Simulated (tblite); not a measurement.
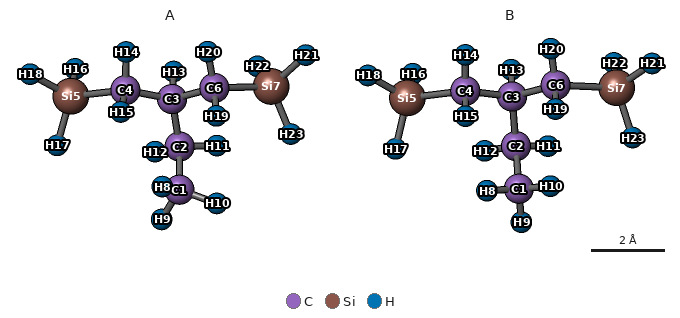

Two geometries of C5H16Si2, drawn at one scale. One is the start of a relaxation, the other its converged end. Style: ball-and-stick. Shown face on.

Method: GFN2-xTB geometry optimisation, gas phase in tblite. 

Which of the two is the end point?

Structure B is the relaxed one. H10 moves most after the best rigid fit: 0.66 Å. Largest moves by element: H 0.66 Å, Si 0.16 Å, C 0.15 Å. Among the contacts that change: C2–C3 1.475 → 1.533 Å, C4–Si5 1.848 → 1.902 Å, C3–C4 1.490 → 1.533 Å, C2–H11 1.133 → 1.094 Å. Among the angles between lasting bonds that change: C2–C1–H8 117.8° → 111.1°, C3–C6–Si7 109.3° → 115.5°, C2–C3–C4 118.2° → 112.5°. Among other motions, groups turn about C1–C2 by about 45°. After 83 geometry steps the energy has fallen by 57.6 kJ/mol. Cost: 0.6 s on 1 thread of Arm Neoverse V2, on a shared host.
